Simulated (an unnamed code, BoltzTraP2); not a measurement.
# LuGaN2 (invented, CuAu-ordered zincblende type): deformation potentials from strained cells

Aim: how do the band edges of LuGaN2 (invented, CuAu-ordered zincblende type) move and split under small strains? The cell was relaxed beforehand at this level; its volume lies 20.6 % under that of the starting entry.

Method: DFT PBEsol, scalar-relativistic, plane waves, PAW, in the unnamed code.

## Step 1: The starting structure

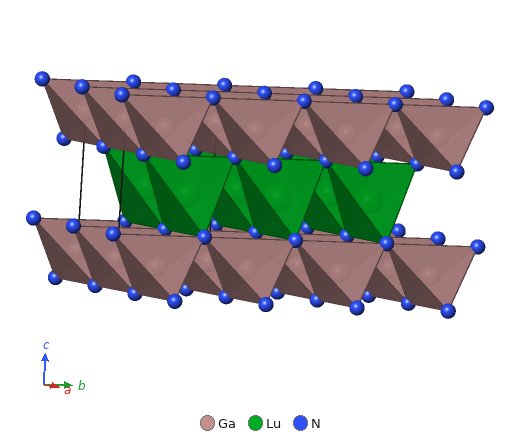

The starting structure, seen slightly off an axis (gallium pink, lutetium green, nitrogen blue). 2×3×1 cells are drawn. Some periodic images of atoms are drawn too.

## Step 2: Tighter thresholds

The runs that follow take small differences, which need a base closer to rest than an ordinary relaxation gives.

File input.yaml:

```yaml
crystal:
  lattice:
    - [3.401514596, 0.0, 0.0]
    - [0.0, 3.401514596, 0.0]
    - [0.0, 0.0, 4.7691485068]
  atoms:
    - { symbol: Ga, position: [0.0, 0.0, 0.0] }
    - { symbol: Lu, position: [0.5, 0.5, 0.5] }
    - { symbol: "N", position: [0.0, 0.5, 0.2220842965] }
    - { symbol: "N", position: [0.5, 0.0, 0.7779157035] }
kpoints:
  mp_grid: { grid: [8, 8, 6] }
hamiltonian:
  xc: pbesol
scf:
  occupations: { method: fixed }
output:
  forces: true
  stress: true
  eigenvalues: true
  write_density: true
  write_potential: true
  elf: true
  volumetric_format: npy
relax:
  adjacent_minimum: "off"
  f_tol: 0.001
  max_steps: 60
  cell: { stress_tol: 0.01 }
```

The run is started by

```console
$ dft run input.yaml --threads 2 --pin off --max-ram 5120MiB --backend cpu --events-out ev --progress --plain --runs-dir out
```

Numbers of over 12 decimals in the logs are rounded to 6 here.

The log of the run:

```text
Engine: dft, x86_64-unknown-linux-gnu
Pseudopotentials: kind: paw
Pseudopotential: Ga, paw, valence charge 13, recommended cutoff 420 eV (normal), Ga.paw
Pseudopotential: Lu, paw, valence charge 25, recommended cutoff 420 eV (normal), Lu.paw
Pseudopotential: N, paw, valence charge 5, recommended cutoff 420 eV (normal), N.paw
Functional definition: PBEsol
  exchange = pbesol_x
[...]
F+E_penalty+E_count = -19115.42895832 eV   max|allowed force component| = 9.026e-4 eV/Å   (the final SCF, on the basis selected at the relaxed cell)
  cell:  # Å, volume = 55.1805 Å³
    - [3.401514596, 0.0, 0.0]
    - [0.0, 3.401514596, 0.0]
    - [0.0, 0.0, 4.7691485068]
  atoms:
    - { symbol: Ga, position: [0.0, 0.0, 0.0] }
    - { symbol: Lu, position: [0.5, 0.5, 0.500000] }
    - { symbol: N, position: [0.0, 0.5, 0.222084] }
    - { symbol: N, position: [0.5, 0.0, 0.777916] }
[key lines of the parts left out:]
SCF converged after 8 iterations
Free energy (F): -19115.428958 eV
Fermi energy:    11.396880 eV
P = ⅓ Tr σ = -0.0054 GPa (-0.054 kbar)
```

The job ended after 19 s (2 threads of AMD EPYC 7R43, shared host; peak memory 0.41 GiB; 36 s of CPU time).

Little changed from the start: no atom moved by 0.005 Å and no cell edge by 0.1 %.

Numbers from this step:

```yaml
free_energy: -19115.4290 eV
pressure: -0.005393 GPa
energy_per_atom: -4778.8572 eV
volume_per_atom: 13.80 Å³
vbm_k: -0.5, -0.5, 0
cbm_k: 0, 0, 0
gap_on_the_ground_state_mesh: 1.012 eV
direct_gap_on_the_ground_state_mesh: 2.045 eV
```

## Step 3: Effective masses

Central differences along 13 directions give the curvature at each extremum. Two step lengths are used, which the caption names.

input.yaml, the sections that differ from step 2:

```yaml
scf:
  occupations: { method: gaussian, width: 0.01 }
  n_extra_bands: 10
output:
  eigenvalues: true
  eigenstates:
    kpoints:
      - [0.0, 0.0, 0.0]
      - [0.004330943, 0.0, 0.0]
      - [0.0, 0.004330943, 0.0]
      - [0.0, 0.0, 0.006072268]
      - [0.003062439, 0.003062439, 0.0]
      - [0.003062439, -0.003062439, 0.0]
      - [0.003062439, 0.0, 0.004293742]
      - [0.003062439, 0.0, -0.004293742]
      [... 151 more points cut here ...]
checkpoint:
  read: start.run
  write: ck
  compress: false
  write_wavefunctions: false
  write_every: 100000
# crystal, kpoints, hamiltonian: as in step 2
# relax: removed
```

The log of the run:

```text
Warning: checkpoint.read: basis.xc_grid differs: saved 2, current 1 (points along each axis for each point of the dense box; where the key is left out runs that use forces, runs that use the stress, dielectric runs by a finite field, finite-displacement phonons, runs of phonons.displacement_patterns under a GGA or a meta-GGA, phonons by method: dfpt, dielectric runs by the response, runs on support functions, runs on [...]
[...]
--- Band table (eV; the first three rows and the last of 60) ---
  k-point 0: bands = [... 20 lower, 9.7494, 10.0757, 10.3639, 10.3639, 12.4089, 13.5500, 16.7941, 18.6655, ... 6 higher]
  k-point 1: bands = [... 20 lower, 9.4933, 9.7580, 10.6884, 10.6884, 12.9473, 13.8956, 16.9158, 18.6733, ... 6 higher]
  k-point 2: bands = [... 20 lower, 9.2265, 9.2532, 11.1021, 11.1021, 14.1275, 14.7197, 16.8246, 18.2802, ... 6 higher]
  k-point 59: bands = [... 20 lower, 9.7855, 9.7855, 10.0049, 10.0388, 14.7929, 14.7929, 16.4595, 19.0002, ... 6 higher]
[key lines of the parts left out:]
SCF converged after 7 iterations
Free energy (F): -19115.428956 eV
Fermi energy:    11.902871 eV
```

It took 22 s on 2 threads; peak memory 0.44 GiB; 42 s of CPU time.

Numbers from this step:

```
gap                             : 1.012 eV
least direct gap at the extrema : 2.045 eV
```

Principal masses from central differences at 0.008 and 0.03 1/Å; none where several bands meet, where no mass tensor could be fitted or where the gap at the point is too small for a parabola. Band extrema:

| band | point | k1 | k2 | k3 | valleys in the zone | degeneracy | E - E_VBM (eV) | direct gap there (eV) | m1 (m_e) | m2 (m_e) | m3 (m_e) | DOS mass of one valley (m_e) | conductivity mass (m_e) | non-parabolicity (1/eV) |
| --- | --- | --- | --- | --- | --- | --- | --- | --- | --- | --- | --- | --- | --- | --- |
| conduction | Γ | 0 | 0 | 0 | 1 | 1 | 1.012 | 2.045 | 0.206 | 0.206 | 0.301 | 0.233 | 0.23 | - |
| valence | M | -0.5 | -0.5 | 0 | 1 | 1 | 0 | 2.672 | 0.953 | 2.54 | 2.54 | 1.83 | 1.63 | - |
| valence | Z | 0 | 0 | -0.5 | 1 | 2 | -0.1257 | 3.727 | - | - | - | - | - | - |

The refined gap is 1.012 eV, within a few meV of the value on the ground-state mesh. Spin–orbit coupling is left out, and with these heavy atoms it can move the edges and change the masses.

## Step 4: Strained cell: uniform, +0.5 %

Uniform scaling of the cell gives the volume potentials and the stiffness against it.

The cell differs from the one that the last finished run ended in (a 3.402 → 3.419 Å, b 3.402 → 3.419 Å, c 4.769 → 4.793 Å).

File input.yaml:

```yaml
crystal:
  lattice:
    - [3.418522169, 0.0, 0.0]
    - [0.0, 3.418522169, 0.0]
    - [0.0, 0.0, 4.7929942493]
  atoms:
    - { symbol: Ga, position: [0.0, 0.0, 0.0] }
    - { symbol: Lu, position: [0.5, 0.5, 0.5] }
    - { symbol: "N", position: [0.0, 0.5, 0.2220842965] }
    - { symbol: "N", position: [0.5, 0.0, 0.7779157035] }
kpoints:
  mp_grid: { grid: [6, 6, 6] }
hamiltonian:
  xc: pbesol
scf:
  occupations: { method: gaussian, width: 0.01 }
  n_extra_bands: 7
output:
  forces: true
  stress: true
  eigenvalues: true
  eigenstates: { kpoints: [[0.0, 0.0, 0.0], [0.5, 0.5, 0.0]] }
  write_potential: true
  volumetric_format: npy
relax:
  adjacent_minimum: "off"
  f_tol: 0.002
  max_steps: 30
```

The log of the run:

```text
[...]
k-point 39: bands = [... 20 lower, 9.5628, 9.5628, 9.7916, 9.8068, 14.5459, 14.5459, 16.2089, 18.6031, ... 3 higher]
--- Relaxed structure (3 steps of the walk, 3 accepted, 0 SCFs on fresh bases) ---
  F+E_penalty+E_count = -19115.42087645 eV   max|allowed force component| = 2.676e-6 eV/Å
  atoms:
    - { symbol: Ga, position: [0, 0.0, 0.0] }
    - { symbol: Lu, position: [0.5, 0.5, 0.5] }
    - { symbol: N, position: [0, 0.5, 0.222605] }
    - { symbol: N, position: [0.5, 0.0, 0.777395] }
[key lines of the parts left out:]
SCF converged after 6 iterations
Free energy (F): -19115.420876 eV
Fermi energy:    11.631482 eV
P = ⅓ Tr σ = -2.1505 GPa (-21.505 kbar)
```

Wall time 18 s (2 threads); peak memory 0.4 GiB.

No atom moved by 0.005 Å in the relaxation.

A gap read on the k-mesh alone can miss the band edges.

From the run's Fermi level; bands 1 to 24 are filled. Levels at the listed points:

| k1 | k2 | k3 | band 22 (eV) | band 23 (eV) | band 24 (eV) | band 25 (eV) | band 26 (eV) | band 27 (eV) |
| --- | --- | --- | --- | --- | --- | --- | --- | --- |
| 0 | 0 | 0 | -1.769 | -1.486 | -1.486 | 0.4801 | 1.698 | 4.89 |
| 0.5 | 0.5 | 0 | -2.332 | -2.332 | -0.4801 | 2.191 | 2.932 | 2.932 |

The pressure is -2.15 GPa.

## Step 5: Strained cell: uniform, -0.5 %

The same strain reversed: the difference of the two runs gives the linear term.

The cell differs from the one that the last finished run ended in (a 3.419 → 3.385 Å, b 3.419 → 3.385 Å, c 4.793 → 4.745 Å).

input.yaml: that of step 4 with these lines changed.

```diff
@@ -2,5 +2,5 @@
   lattice:
-    - [3.418522169, 0.0, 0.0]
-    - [0.0, 3.418522169, 0.0]
-    - [0.0, 0.0, 4.7929942493]
+    - [3.384507023, 0.0, 0.0]
+    - [0.0, 3.384507023, 0.0]
+    - [0.0, 0.0, 4.7453027643]
   atoms:
```

The log of the run:

```text
[...]
Crystal: 4 atoms, lattice volume = 54.357 Å³
Basis set: ecut = 420 eV, 1055 PW (Γ), exchange–correlation on 48×48×64 points (8 copies of the dense FFT grid, shifted against one another)
Bands: 31, of which v1, the nominal top of the filled ones, is band 24 counted from 1 (23 counted from 0)
Symmetry: 8 space group operations
[...]
k-point 39: bands = [... 20 lower, 10.0153, 10.0153, 10.2245, 10.2771, 15.0453, 15.0453, 16.7157, 19.4061, ... 3 higher]
--- Relaxed structure (3 steps of the walk, 3 accepted, 0 SCFs on fresh bases) ---
  F+E_penalty+E_count = -19115.42072031 eV   max|allowed force component| = 4.022e-5 eV/Å
  atoms:
    - { symbol: Ga, position: [0, 0.0, 0.0] }
    - { symbol: Lu, position: [0.5, 0.5, 0.5] }
    - { symbol: N, position: [0, 0.5, 0.221573] }
    - { symbol: N, position: [0.5, 0.0, 0.778427] }
[key lines of the parts left out:]
SCF converged after 5 iterations
Free energy (F): -19115.420720 eV
Fermi energy:    12.180735 eV
P = ⅓ Tr σ = 2.2779 GPa (22.779 kbar)
```

Wall time 17 s (2 threads); peak memory 0.4 GiB; 31 s of CPU time.

No atom moved by 0.005 Å in the relaxation.

From the run's Fermi level; bands 1 to 24 are filled. Levels at the listed points:

| k1 | k2 | k3 | band 22 (eV) | band 23 (eV) | band 24 (eV) | band 25 (eV) | band 26 (eV) | band 27 (eV) |
| --- | --- | --- | --- | --- | --- | --- | --- | --- |
| 0 | 0 | 0 | -1.886 | -1.591 | -1.591 | 0.5315 | 1.595 | 4.892 |
| 0.5 | 0.5 | 0 | -2.461 | -2.461 | -0.5315 | 2.138 | 2.925 | 2.925 |

The pressure is 2.28 GPa.

## Step 6: Strained cell: along x, +0.5 %

A stretch along x gives the potentials and stresses for that axis.

The cell differs from the one that the last finished run ended in (a 3.385 → 3.419 Å, b 3.385 → 3.402 Å, c 4.745 → 4.769 Å).

input.yaml: that of step 5 with these lines changed.

```diff
@@ -2,5 +2,5 @@
   lattice:
-    - [3.384507023, 0.0, 0.0]
-    - [0.0, 3.384507023, 0.0]
-    - [0.0, 0.0, 4.7453027643]
+    - [3.418522169, 0.0, 0.0]
+    - [0.0, 3.401514596, 0.0]
+    - [0.0, 0.0, 4.7691485068]
   atoms:
```

The log of the run:

```text
[...]
Crystal: 4 atoms, lattice volume = 55.456 Å³
Basis set: ecut = 420 eV, 1059 PW (Γ), exchange–correlation on 48×48×64 points (8 copies of the dense FFT grid, shifted against one another)
Bands: 31, of which v1, the nominal top of the filled ones, is band 24 counted from 1 (23 counted from 0)
Symmetry: 4 space group operations
[...]
k-point 63: bands = [... 20 lower, 9.7074, 9.7211, 9.9315, 9.9690, 14.7100, 14.7263, 16.3956, 18.8696, ... 3 higher]
--- Relaxed structure (4 steps of the walk, 4 accepted, 0 SCFs on fresh bases) ---
  F+E_penalty+E_count = -19115.42538533 eV   max|allowed force component| = 1.411e-3 eV/Å
  atoms:
    - { symbol: Ga, position: [0.0, 0.0, -0.000115558] }
    - { symbol: Lu, position: [0.5, 0.5, 0.499507] }
    - { symbol: N, position: [0.0, 0.5, 0.222519] }
    - { symbol: N, position: [0.5, 0.0, 0.778090] }
[key lines of the parts left out:]
SCF converged after 6 iterations
Free energy (F): -19115.425385 eV
Fermi energy:    11.812268 eV
P = ⅓ Tr σ = -0.7394 GPa (-7.394 kbar)
```

Elapsed: 33 s, on 2 threads; peak memory 0.44 GiB.

Hardly anything moved in the relaxation; the energy changed by under 0.2 meV an atom.

From the run's Fermi level; bands 1 to 24 are filled. Levels at the listed points:

| k1 | k2 | k3 | band 22 (eV) | band 23 (eV) | band 24 (eV) | band 25 (eV) | band 26 (eV) | band 27 (eV) |
| --- | --- | --- | --- | --- | --- | --- | --- | --- |
| 0 | 0 | 0 | -1.802 | -1.539 | -1.506 | 0.4956 | 1.66 | 4.89 |
| 0.5 | 0.5 | 0 | -2.374 | -2.365 | -0.4956 | 2.193 | 2.913 | 2.939 |

## Step 7: Strained cell: along x, -0.5 %

The opposite sign, so that central differences cancel the even orders.

The cell differs from the one that the last finished run ended in (a 3.419 → 3.385 Å).

input.yaml: that of step 6 with these lines changed.

```diff
@@ -2,3 +2,3 @@
   lattice:
-    - [3.418522169, 0.0, 0.0]
+    - [3.384507023, 0.0, 0.0]
     - [0.0, 3.401514596, 0.0]
```

The log of the run:

```text
[...]
Crystal: 4 atoms, lattice volume = 54.905 Å³
Basis set: ecut = 420 eV, 1059 PW (Γ), exchange–correlation on 48×48×64 points (8 copies of the dense FFT grid, shifted against one another)
Bands: 31, of which v1, the nominal top of the filled ones, is band 24 counted from 1 (23 counted from 0)
Symmetry: 4 space group operations
[...]
--- Relaxed structure (4 steps of the walk, 4 accepted, 0 SCFs on fresh bases) ---
  F+E_penalty+E_count = -19115.42532555 eV   max|allowed force component| = 4.351e-4 eV/Å
  atoms:
    - { symbol: Ga, position: [0.0, 0.0, 0.000141098] }
    - { symbol: Lu, position: [0.5, 0.500000, 0.500498] }
    - { symbol: N, position: [0.0, 0.500000, 0.221649] }
    - { symbol: N, position: [0.5, 0.0, 0.777712] }
[key lines of the parts left out:]
SCF converged after 6 iterations
Free energy (F): -19115.425326 eV
Fermi energy:    11.994812 eV
P = ⅓ Tr σ = 0.7366 GPa (7.366 kbar)
```

Elapsed: 33 s, on 2 threads; peak memory 0.4 GiB.

No atom moved by 0.005 Å in the relaxation.

From the run's Fermi level; bands 1 to 24 are filled. Levels at the listed points:

| k1 | k2 | k3 | band 22 (eV) | band 23 (eV) | band 24 (eV) | band 25 (eV) | band 26 (eV) | band 27 (eV) |
| --- | --- | --- | --- | --- | --- | --- | --- | --- |
| 0 | 0 | 0 | -1.852 | -1.57 | -1.537 | 0.5152 | 1.635 | 4.893 |
| 0.5 | 0.5 | 0 | -2.429 | -2.42 | -0.5152 | 2.139 | 2.917 | 2.945 |

[end of part 1 of 2]

[Launcher and loader lines and one remark on files are left out of these logs.]

[Logs are printed without paths, hosts, clocks, repeated set-up lines and the standing remarks that a program may print on its own settings, such as how far it seeks lower states.]

[Hosts, paths, dates, database ids (printed as entryN), source tags and the programs' standing remarks are cut or masked in the printed files.]
